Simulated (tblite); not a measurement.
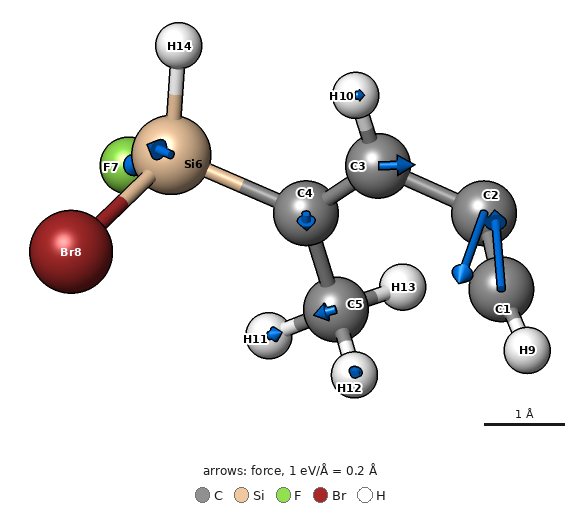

Starting geometry of C5H6BrFSi (charge +1, multiplicity 2) with the computed forces as blue arrows. A ball-and-stick model, seen from a free direction.

The calculation used tblite, GFN2-xTB geometry optimisation, gas phase. 

> Is this structure relaxed? If not, where do the atoms go?

It isn't relaxed: the largest force vector, on C2, is 7.86 eV/Å. The final displacements have little in common with the starting forces (cosine between the two patterns 0.23). The atom that moves furthest after the best rigid fit is H9 (1.23 Å). Largest moves by element: H 1.23 Å, C 0.91 Å, Br 0.66 Å, Si 0.38 Å, F 0.30 Å. Among the contacts that change: C1–C2 1.328 → 1.213 Å, Si6–F7 1.676 → 1.587 Å, C2–C3 1.469 → 1.386 Å, C4–Si6 1.856 → 1.924 Å. Bond angles that change, for instance: C1–C2–C3 118.2° → 179.3°, C4–Si6–H14 107.5° → 118.4°, C2–C3–H10 123.6° → 115.3°. Among other motions, groups turn about C4–C5 by about 65°, C4–Si6 by about 25°. The energy falls by 1.970 eV in 129 geometry steps.

The GFN2-xTB geometry optimisation behind this (14 atoms in its input) took 1.3 s of wall time on one thread of Arm Neoverse V1, with a peak memory of 0.18 GiB. The host was shared with other jobs, which can slow a run.
